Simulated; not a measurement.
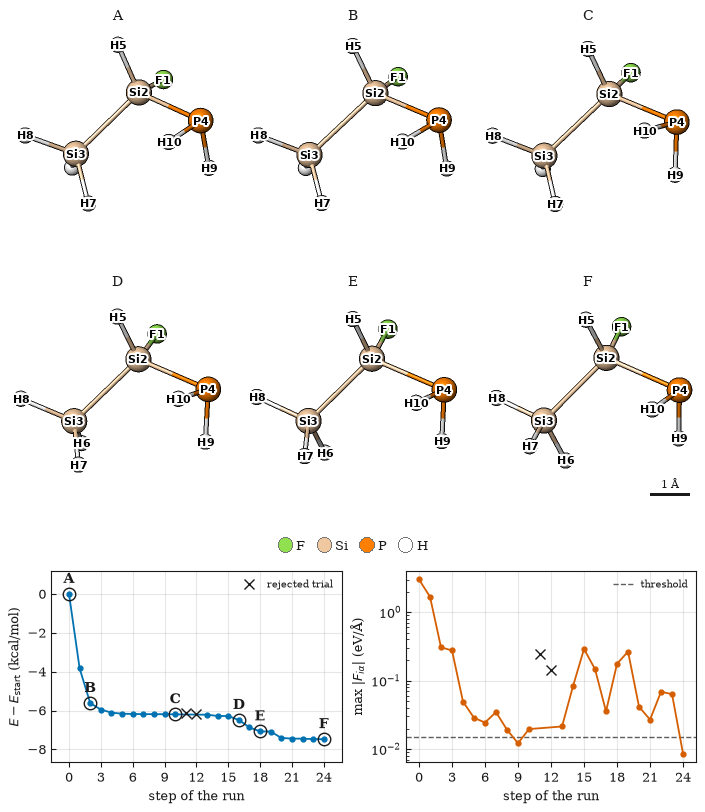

Frames of a relaxation of Si₂PH₆F, marked on the history of the run. The picture is a ball-and-stick view, seen at a tilt.

The run was meant to prepare an end point of a later path (torsion) calculation, from a guessed geometry; whether the relaxed structure still is that end point isn't judged here.

These are results of RKS PBE0-D4/6-31G*, not measurements. Set-up: no spin polarisation; force threshold 0.015 eV/Å; at most 40 steps.

> Describe the path.

The largest move after the best rigid fit is that of H7, 1.10 Å. By element the largest moves are H 1.10 Å, F 0.60 Å, P 0.42 Å, Si 0.16 Å. Among the contacts that change: F1–Si2 1.545 → 1.621 Å, P4–H10 1.361 → 1.424 Å, Si2–Si3 2.289 → 2.337 Å, Si3–H8 1.442 → 1.490 Å. Among the angles between lasting bonds that change: Si2–Si3–H7 112.8° → 107.4°, Si2–P4–H10 97.4° → 92.3°, H6–Si3–H7 104.8° → 108.4°. Among other motions, groups turn about Si2–Si3 by about 65°. After 22 accepted moves (24 points after the start) the energy has fallen by 7.48 kcal/mol. The largest force component goes from 3 to 0.0086 eV/Å. The line search rejected the trial steps at points 11, 12 of the run, counted from 0. The forces were under the threshold at step 9 (counted from 0), but the run went on from there. From step 0 to 2: H9 moves most (0.11 Å), energy −5.62 kcal/mol. From step 2 to 10: H10 moves most (0.34 Å), energy −0.58 kcal/mol. From step 10 to 16: H atoms move most (0.32 Å), energy −0.29 kcal/mol. From step 16 to 18: H atoms move most (0.38 Å), energy −0.59 kcal/mol. From step 18 to 24: H atoms move most (0.37 Å), energy −0.40 kcal/mol.

Time and hardware: the PBE0-D4/6-31G* relaxation behind this (10 atoms in its input) took 1.8 min of wall time on one thread of Arm Neoverse V2, with a peak memory of 0.17 GiB. Launch command: `dft run input.yaml --threads 1 --pin off --max-ram 2048MiB --backend cpu --events-out ev --progress --plain --runs-dir out`. The host was shared with other jobs. The program was a development build.
